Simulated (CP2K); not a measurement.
# Core excitations of tert-butanol

Wanted: line positions and strengths at the O K edge of tert-butanol.

Main program and level: CP2K 2026.2; linear-response TDDFT with core-valence separation, all-electron GAPW.

**1. Starting point**

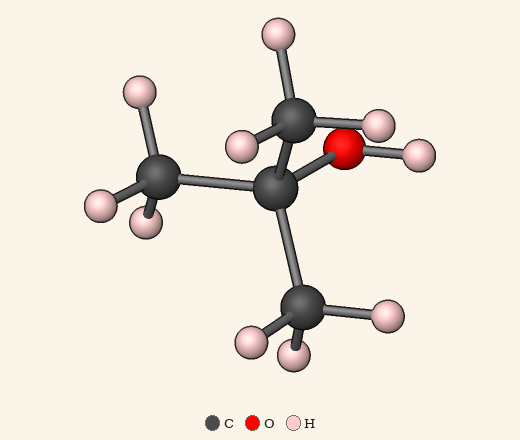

Start, viewed tilted; carbon dark grey, oxygen red, hydrogen pink.

Bond lengths: C1–C2 1.528 Å, C2–C3 1.528 Å, C2–C4 1.527 Å, C2–O5 1.428 Å, C1–H6 1.095 Å, C1–H7 1.096 Å, C1–H8 1.096 Å, C3–H9 1.096 Å, C3–H10 1.095 Å, C3–H11 1.096 Å, C4–H12 1.095 Å, C4–H13 1.096 Å, C4–H14 1.096 Å, O5–H15 0.973 Å. Angles: C1–C2–C3 110.9°, C1–C2–C4 110.6°, C1–C2–O5 108.6°, C3–C2–C4 110.6°, C3–C2–O5 108.6°, C4–C2–O5 107.5°, C2–C1–H6 111.6°, C2–C1–H7 110.8°, C2–C1–H8 110.9°, H6–C1–H7 108.5°, H6–C1–H8 108.4°, H7–C1–H8 106.4°, C2–C3–H9 110.8°, C2–C3–H10 111.6°.

**2. Relaxing the start structure**

The start structure is a rough guess, built from the bonding pattern.

Contents of run.inp:

```
&GLOBAL
  PROJECT mol
  RUN_TYPE GEO_OPT
  PRINT_LEVEL LOW
  PREFERRED_DIAG_LIBRARY SCALAPACK
&END GLOBAL
&MOTION
  &GEO_OPT
    OPTIMIZER BFGS
    MAX_ITER 60
    MAX_FORCE 6.0E-4
    MAX_DR 6.0E-3
    RMS_DR 3.0E-3
  &END GEO_OPT
&END MOTION
&FORCE_EVAL
  &DFT
    BASIS_SET_FILE_NAME BASIS_MOLOPT_UZH
    POTENTIAL_FILE_NAME POTENTIAL_UZH
    CHARGE 0
    &MGRID
      CUTOFF 320
      REL_CUTOFF 40
    &END MGRID
    &SCF
      EPS_SCF 1.0E-6
      MAX_SCF 60
    &END SCF
    &XC
      &XC_FUNCTIONAL PBE
      &END XC_FUNCTIONAL
    &END XC
  &END DFT
  &SUBSYS
    &CELL
      ABC 12 12 12
      PERIODIC XYZ
    &END CELL
    &TOPOLOGY
      &CENTER_COORDINATES
      &END CENTER_COORDINATES
    &END TOPOLOGY
    &COORD
      C    -0.178100   -1.372800   -0.409600
      C    -0.092500    0.014100    0.225900
      C    -0.600700    1.086900   -0.736300
      C     1.339300    0.317900    0.661600
      O    -0.910600    0.029000    1.396400
      H     0.447700   -1.445600   -1.305100
      H     0.137600   -2.146500    0.299500
      H    -1.210600   -1.612100   -0.688700
      H    -0.587500    2.074300   -0.261000
      H     0.005000    1.131300   -1.647300
      H    -1.641300    0.895100   -1.021700
      H     2.028300    0.323300   -0.189400
      H     1.691400   -0.422900    1.388600
      H     1.396800    1.292000    1.160900
      H    -1.824700   -0.163900    1.126000
    &END COORD
    &KIND C
      BASIS_SET TZV2P-MOLOPT-PBE-GTH-q4
      POTENTIAL GTH-PBE-q4
    &END KIND
    &KIND O
      BASIS_SET TZV2P-MOLOPT-PBE-GTH-q6
      POTENTIAL GTH-PBE-q6
    &END KIND
    &KIND H
      BASIS_SET TZV2P-MOLOPT-PBE-GTH-q1
      POTENTIAL GTH-PBE-q1
    &END KIND
  &END SUBSYS
&END FORCE_EVAL
```

The run is started by

```console
> OMP_NUM_THREADS=2 cp2k.psmp -i run.inp -o run.out
```

Numbers of over 12 decimals in the logs are rounded to 6 here.

The log of the run:

```text
 [... set-up and first SCF ...]
    13 DIIS/Diag.  0.20E-05    1.7     0.00000076       -44.7412284437 -1.46E-12
  *** SCF run converged in    13 steps ***
  Electronic density on regular grids:        -31.9999999984        0.0000000016
  Core density on regular grids:               31.9999999979       -0.0000000021
  Total charge density on r-space grids:       -0.0000000005
  Total charge density g-space grids:          -0.0000000005
  Overlap energy of the core charge distribution:               2.53458e-06
[...]
Total charge density on r-space grids:        0.0000000334
  Total charge density g-space grids:           0.0000000334
  Overlap energy of the core charge distribution:               2.32892e-06
  Self energy of the core charge distribution:               -108.931565
  Core Hamiltonian energy:                                     33.622214
  Hartree energy:                                              44.670482
  Exchange-correlation energy:                                -14.103904
  Total energy:                                               -44.742770
 ENERGY| Total FORCE_EVAL ( QS ) energy [hartree]            -44.742770
```

It took 3.5 min on 2 threads of Intel Xeon Platinum 8488C (Sapphire Rapids), shared host; peak memory 1 GiB; 5.9 min of CPU time.

The optimisation converged. Bond lengths (Å): C1–C2 1.533, C2–C3 1.532, C2–C4 1.528, C2–O5 1.458, C–H 1.098 to 1.100, O–H 0.974.

**3. O K edge, PBEh(45%), aug-cc-pVDZ**

One atom of each bonding pattern is excited: O5 (bonded to C and H).

Contents of run.inp:

```
&GLOBAL
  PROJECT mol
  RUN_TYPE ENERGY
  PRINT_LEVEL LOW
  PREFERRED_DIAG_LIBRARY SCALAPACK
&END GLOBAL
&FORCE_EVAL
  &DFT
    BASIS_SET_FILE_NAME EMSL_BASIS_SETS
    POTENTIAL_FILE_NAME POTENTIAL
    AUTO_BASIS RI_XAS MEDIUM
    CHARGE 0
    &MGRID
      CUTOFF 300
      REL_CUTOFF 50
      NGRIDS 5
    &END MGRID
    &QS
      METHOD GAPW
    &END QS
    &POISSON
      PERIODIC NONE
      PSOLVER WAVELET
    &END POISSON
    &SCF
      SCF_GUESS ATOMIC
      EPS_SCF 1.0E-07
      MAX_SCF 60
    &END SCF
    &XC
      &XC_FUNCTIONAL
        &HYB_GGA_XC_PBEH
          _BETA 0.45
        &END HYB_GGA_XC_PBEH
      &END XC_FUNCTIONAL
      &HF
        FRACTION 0.45
        &MEMORY
          MAX_MEMORY 6000
        &END MEMORY
      &END HF
    &END XC
    &XAS_TDP
      &DONOR_STATES
        DEFINE_EXCITED BY_INDEX
        ATOM_LIST 5
        STATE_TYPES 1s
        N_SEARCH 5
        LOCALIZE
      &END DONOR_STATES
      TAMM_DANCOFF T
      N_EXCITED 30
      GRID O 150 200
      &KERNEL
        RI_REGION 3
        &XC_FUNCTIONAL
          &HYB_GGA_XC_PBEH
            _BETA 0.45
          &END HYB_GGA_XC_PBEH
        &END XC_FUNCTIONAL
        &EXACT_EXCHANGE
          FRACTION 0.45
        &END EXACT_EXCHANGE
      &END KERNEL
    &END XAS_TDP
    &LOCALIZE
    &END LOCALIZE
  &END DFT
  &SUBSYS
    &CELL
      ABC 13 13 13
      PERIODIC NONE
    &END CELL
    &TOPOLOGY
      &CENTER_COORDINATES
      &END CENTER_COORDINATES
    &END TOPOLOGY
    &COORD
      C    -0.169015   -1.380706   -0.431951
      C    -0.098728    0.008136    0.214276
      C    -0.600225    1.093712   -0.743376
      C     1.320800    0.317448    0.686628
      O    -0.903908    0.020566    1.429343
      H     0.466620   -1.433810   -1.327460
      H     0.167140   -2.147269    0.278631
      H    -1.197970   -1.621312   -0.738562
      H    -0.563500    2.074560   -0.251303
      H     0.017081    1.136176   -1.652028
      H    -1.638121    0.898533   -1.052015
      H     2.016290    0.329105   -0.163247
      H     1.658391   -0.438661    1.407130
      H     1.350224    1.299861    1.175811
      H    -1.825080   -0.156339    1.168123
    &END COORD
    &KIND C
      BASIS_SET aug-cc-pVDZ
      POTENTIAL ALL
    &END KIND
    &KIND O
      BASIS_SET aug-cc-pVDZ
      POTENTIAL ALL
    &END KIND
    &KIND H
      BASIS_SET aug-cc-pVDZ
      POTENTIAL ALL
    &END KIND
  &END SUBSYS
&END FORCE_EVAL
```

The log of the run:

```text
[banner, memory and clock lines left out]
 [... set-up lines ...]
 [... banner ...]
 TOTAL NUMBERS AND MAXIMUM NUMBERS
  Total number of            - Atomic kinds:                                   3
                             - Atoms:                                         15
                             - Shell sets:                                    90
                             - Shells:                                        95
                             - Primitive Cartesian functions:                155
                             - Cartesian basis functions:                    215
                             - Spherical basis functions:                    205
  Maximum angular momentum of the orbital basis functions:                     2
 SCF PARAMETERS         Density guess:                                    ATOMIC
                        max_scf:                                              60
                        max_scf_history:                                       0
                        max_diis:                                              4
                        eps_scf:                                        1.00E-07
                        eps_scf_history:                                0.00E+00
                        eps_diis:                                       1.00E-01
                        eps_eigval:                                     1.00E-05
                        level_shift [a.u.]:                             0.000000
                        Mixing method:                           DIRECT_P_MIXING
                        No outer SCF
 Extrapolation method: initial_guess
 Number of electrons:                                                         42
 Number of occupied orbitals:                                                 21
 Number of molecular orbitals:                                                21
 Number of orbital functions:                                                205
 Number of independent orbital functions:                                    205
 SCF WAVEFUNCTION OPTIMIZATION
  Step     Update method      Time    Convergence         Total energy    Change
     1 P_Mix/Diag. 0.40E+00   20.3     3.37350796      -234.6538985176 -2.35E+02
     2 P_Mix/Diag. 0.40E+00    5.1     1.84862562      -233.9616099998  6.92E-01
     3 P_Mix/Diag. 0.40E+00    4.9     1.02991190      -233.6780170260  2.84E-01
     4 P_Mix/Diag. 0.40E+00    4.8     0.56568826      -233.5598744140  1.18E-01
     5 P_Mix/Diag. 0.40E+00    4.4     0.29995811      -233.5083281256  5.15E-02
     6 P_Mix/Diag. 0.40E+00    4.5     0.15020279      -233.4845549163  2.38E-02
     7 P_Mix/Diag. 0.40E+00    4.7     0.06815261      -233.4729444316  1.16E-02
     8 DIIS/Diag.  0.14E-02    5.2     0.03950189      -233.4669663536  5.98E-03
     9 DIIS/Diag.  0.58E-04    4.9     0.00170060      -233.4594861352  7.48E-03
    10 DIIS/Diag.  0.28E-04    4.6     0.00009235      -233.4594861645 -2.93E-08
    11 DIIS/Diag.  0.32E-04    4.4     0.00004713      -233.4594861643  1.62E-10
    12 DIIS/Diag.  0.49E-05    4.3     0.00006642      -233.4594861653 -9.51E-10
    13 DIIS/Diag.  0.12E-05    4.3     0.00000221      -233.4594861654 -1.30E-10
    14 DIIS/Diag.  0.27E-06    4.3     0.00000060      -233.4594861654 -1.76E-12
    15 DIIS/Diag.  0.14E-06    4.3     0.00000008      -233.4594861654 -1.71E-13
  *** SCF run converged in    15 steps ***
  Electronic density on regular grids:        -32.6195307393        9.3804692607
  Core density on regular grids:               42.0000000000       -0.0000000000
  Hard and soft densities (Lebedev):         -218.5422947745     -209.1618250950
  Total Rho_soft + Rho1_hard - Rho1_soft      -42.0000004188
  Total charge density (r-space):              -0.0000004188
  Total Rho_soft + Rho0_soft (g-space):        -0.0000004989
  Overlap energy of the core charge distribution:               6.49452e-06
  Self energy of the core charge distribution:               -203.465846
  Core Hamiltonian energy:                                    -30.817399
  Hartree energy:                                              74.182998
  Exchange-correlation energy:                                 -8.557934
  Hartree-Fock Exchange energy:                               -14.627135
  GAPW| Exc from hard and soft atomic rho1:                   -10.601737
  GAPW| local Eh = 1 center integrals:                        -39.572440
  Total energy:                                              -233.459486
  !===========================================================================!
  !                              XAS TDP                                      !
  !    Starting TDDFPT driven X-rays absorption spectroscopy calculations     !
  !===========================================================================!
  # Create and initialize the XAS_TDP environment
 LOCALIZE| The spread relative to a set of orbitals is computed
 LOCALIZE| Orbitals to be localized: Those with index between          1 and        5
 LOCALIZE| Spread defined by the Berry phase operator
 LOCALIZE| Optimal unitary transformation generated by Jacobi algorithm
  XAS_TDP| Reference calculation: Restricted Closed-Shell Kohn-Sham
  XAS_TDP| Tamm-Dancoff Approximation (TDA): On
  XAS_TDP| Transition Dipole Representation: VELOCITY
  XAS_TDP| EPS_PGF_XAS: 1.0E-05 (= EPS_PGF_ORB)
  XAS_TDP| EPS_FILTER: 1.0E-10
  XAS_TDP| Radial Grid(s) Info: Kind,  na,  nr
                                   O, 150, 200
  XAS_TDP| RI Region's Radius:  3.00 Ang
  XAS_TDP| XC Kernel Functional(s) used for the kernel:
 [... set-up lines ...]
  XAS_TDP| Exact Exchange Kernel: Yes
  EXACT_EXCHANGE| Scale: 0.450
  EXACT_EXCHANGE| Potential : Coulomb
  EXACT_EXCHANGE| EPS_SCREENING: 1.0E-08
  XAS_TDP| Overlap matrix occupation:  1.00
  # Localizing core orbitals for better identification
    Spread Functional     sum_in -w_i ln(|z_in|^2)    sum_in w_i(1-|z_in|^2)
                          sum_in w_i(1-|z_in|^2)/n
    Initial Spread (Berry) :                 0.4840068722        0.4834549152
                                             0.0966909830
    Localization by iterative Jacobi rotation
    Localization  for spin   1 converged in      2 iterations
    Spread Functional     sum_in -w_i ln(|z_in|^2)    sum_in w_i(1-|z_in|^2)
                          sum_in w_i(1-|z_in|^2)/n
    Total Spread (Berry) :                   0.4471315330        0.4466783039
                                             0.0893356608
  # Diagonalize localized MOs wrt the KS matrix in the subspace of each excited
    atom for better donor state identification.
  # Assign the relevant subset of the    5  lowest energy MOs to excited atoms
                    Associated    Associated        Distance to   MO spread (Ang^2)
  Spin  MO index    atom index     atom kind    MO center (Ang)   -w_i ln(|z_ij|^2)
     1         1             5             O          1.123E-04           1.498E-02
  # Integrating the xc kernel on the atomic grids ...
      Excited atom, natoms in RI_REGION:
                 5                   12
  # Computing the RI 3-center Coulomb integrals ...
  # Computing the RI 3-center Exchange integrals for batch    1(/   1) of 1 atoms of kind: O
  # Start of calculations for donor state of type 1s for atom   5 of kind O
    The following localized MO(s) have been associated with the donor state(s)
    based on the overlap with the components of a minimal STO basis:
                                             Spin   MO index     overlap(sum)
                                                1          1          0.99586
    The next best overlap for spin 1 is 0.00000 for MO with index    1
    Mulliken population analysis retricted to the associated MO(s) yields:
                                                  Spin  MO index     charge
                                                     1         1      0.996
    Calculations done:
    First singlet XAS excitation energy (eV):                530.066457
  !===========================================================================!
  !     End of TDDFPT driven X-rays absorption spectroscopy calculations      !
  !===========================================================================!
 ENERGY| Total FORCE_EVAL ( QS ) energy [hartree]           -233.459486
```

Elapsed: 95 s, on 2 threads; peak memory 2.2 GiB.

205 basis functions. The leading line of an atom is its first one with 35 % of the strongest within 2.5 eV of its lowest line over the strength cut. The first lines with a strength over 0.0015, states within 0.01 eV together:

| atom | energy (eV) | states | strength, one atom |
| --- | --- | --- | --- |
| O5 (bonded to C and H) | 530.07 | 1 | 0.0178 |
|  | 531.75 | 1 | 0.0262 |
|  | 531.83 | 1 | 0.0042 |
|  | 532.08 | 1 | 0.0025 |
|  | 532.64 | 1 | 0.0038 |
|  | 532.95 | 1 | 0.0046 |
|  | 533.17 | 1 | 0.0037 |

On this uncorrected scale the thresholds (GW2X ionisation energy less its shift, from the run below) lie at O5 532.8 eV; lines above them are discretised continuum.

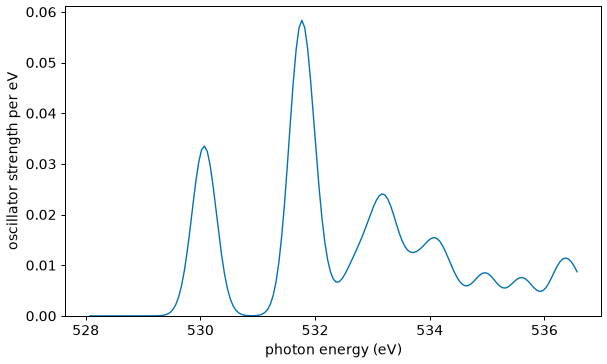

The O K spectrum of all atoms, Gaussian full width 0.5 eV.

**4. GW2X correction, O K edge**

Changed: GW2X switched on. The orbitals of the earlier run with this functional and basis are copied in, so most of the SCF is skipped.

run.inp: that of step 3 with these lines changed.

```diff
@@ -25,3 +25,3 @@
     &SCF
-      SCF_GUESS ATOMIC
+      SCF_GUESS RESTART
       EPS_SCF 1.0E-07
@@ -64,2 +64,4 @@
       &END KERNEL
+      &GW2X
+      &END GW2X
     &END XAS_TDP
```

The log of the run:

```text
 [... SCF ...]
 Total energy:                                              -233.459486
 [...]
  # Start of calculations for donor state of type 1s for atom   5 of kind O
    The following localized MO(s) have been associated with the donor state(s)
    based on the overlap with the components of a minimal STO basis:
                                             Spin   MO index     overlap(sum)
                                                1          1          0.99586
    The next best overlap for spin 1 is 0.00000 for MO with index    1
    Mulliken population analysis retricted to the associated MO(s) yields:
                                                  Spin  MO index     charge
                                                     1         1      0.996
    - GW2X correction for donor MO with spin  1 and MO index    1:
                             iteration                convergence (eV)
                                     1                       17.094932
                                     2                        4.118751
                                     3                        0.088965
                                     4                        0.000035
      Final GW2X shift for this donor MO (eV):   5.206349
    Calculations done:
    First singlet XAS excitation energy (eV):                535.272802
    Ionization potentials for XPS (GW2X):                    538.050208
  !===========================================================================!
  !     End of TDDFPT driven X-rays absorption spectroscopy calculations      !
  !===========================================================================!
 ENERGY| Total FORCE_EVAL ( QS ) energy [hartree]           -232.177424
```

Elapsed: 35 s, on 2 threads; peak memory 2.2 GiB; 60 s of CPU time.

The closing ENERGY line (-232.177 Ha) differs from the SCF total energy (-233.459 Ha); it is printed after the GW2X step and isn't used here.

Against PBEh(45%) in aug-cc-pVDZ, the leading line moves by +5.20 eV, to 535.27 eV.

| atom | GW2X shift (eV) | core ionisation energy (eV) | leading line (eV) | term value (eV) |
| --- | --- | --- | --- | --- |
| O5 | 5.21 | 538.05 | 535.27 | 2.78 |

**5. Another functional, O K edge**

Changed: functional from PBEh(45%) to BHandHLYP.

run.inp: that of step 3 with these lines changed.

```diff
@@ -31,8 +31,7 @@
       &XC_FUNCTIONAL
-        &HYB_GGA_XC_PBEH
-          _BETA 0.45
-        &END HYB_GGA_XC_PBEH
+        &HYB_GGA_XC_BHANDHLYP
+        &END HYB_GGA_XC_BHANDHLYP
       &END XC_FUNCTIONAL
       &HF
-        FRACTION 0.45
+        FRACTION 0.5
         &MEMORY
@@ -56,8 +55,7 @@
         &XC_FUNCTIONAL
-          &HYB_GGA_XC_PBEH
-            _BETA 0.45
-          &END HYB_GGA_XC_PBEH
+          &HYB_GGA_XC_BHANDHLYP
+          &END HYB_GGA_XC_BHANDHLYP
         &END XC_FUNCTIONAL
         &EXACT_EXCHANGE
-          FRACTION 0.45
+          FRACTION 0.5
         &END EXACT_EXCHANGE
```

The log of the run:

```text
 [... SCF ...]
 Total energy:                                              -233.558128
 [...]
  # Start of calculations for donor state of type 1s for atom   5 of kind O
    The following localized MO(s) have been associated with the donor state(s)
    based on the overlap with the components of a minimal STO basis:
                                             Spin   MO index     overlap(sum)
                                                1          1          0.99589
    The next best overlap for spin 1 is 0.00000 for MO with index    1
    Mulliken population analysis retricted to the associated MO(s) yields:
                                                  Spin  MO index     charge
                                                     1         1      0.996
    Calculations done:
    First singlet XAS excitation energy (eV):                532.793172
  !===========================================================================!
  !     End of TDDFPT driven X-rays absorption spectroscopy calculations      !
  !===========================================================================!
 ENERGY| Total FORCE_EVAL ( QS ) energy [hartree]           -233.558128
```

Wall time 1.8 min (2 threads); peak memory 2.1 GiB.

Against PBEh(45%) in aug-cc-pVDZ, the leading line moves by +2.72 eV, to 532.79 eV.

(Part 1 of 2 ends here.)

[Banner, clock and machine lines of the logs are left out without a mark of their own.]

[Logs are printed without paths, hosts, clocks, repeated set-up lines and the standing remarks that a program may print on its own settings, such as how far it seeks lower states.]

[Hosts, paths, dates, database ids (printed as entryN), source tags and the programs' standing remarks are cut or masked in the printed files.]
